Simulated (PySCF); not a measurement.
# C2H6SSi: the cost of one run

Computed with PySCF 2.14.0, with density-fitted response routines of our own, on a single molecule in the gas phase. Atoms are numbered from 0 throughout.

## Step 1: The starting structure

10 atoms, charge 0, multiplicity 1; geometry from: GFN2-xTB. The atoms were then displaced at random by about 0.01 Å, so the start is not that level's minimum.

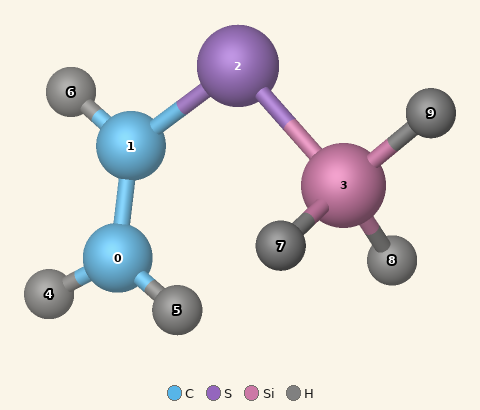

The starting geometry (carbon blue, sulfur purple, silicon pink, hydrogen grey), atoms numbered.

## Step 2: Relaxing the molecule at PBE0-D3(BJ)/def2-SVP

The job: settings as JSON, then the geometry in Å.

```
{"job": {"xc": "PBE0", "basis": "def2-SVP", "d3": "d3bj", "grid": 1, "shake": 0.01, "kind": "geom"}, "charge": 0, "multiplicity": 1}
C      1.575820    -0.478350     0.063700
C      1.212270     0.737970    -0.393780
S     -0.410730     1.423280    -0.539500
Si    -1.699420    -0.100720     0.168610
H      2.586460    -0.757220     0.085640
H      0.829380    -1.166970     0.404510
H      1.966140     1.447650    -0.736560
H     -1.573040    -1.270690    -0.686800
H     -1.412150    -0.401570     1.580520
H     -3.024300     0.545680     0.032610
```

Run with:

```bash
> OMP_NUM_THREADS=1 python probes_run.py task.json out
```

The driver reads the jobs from task.json and runs them one after another.

**Question.** How long does this first job take on 1 thread of Arm Neoverse V1, shared host, and how much memory does it need?

About 21 s, with a peak of 0.39 GiB.
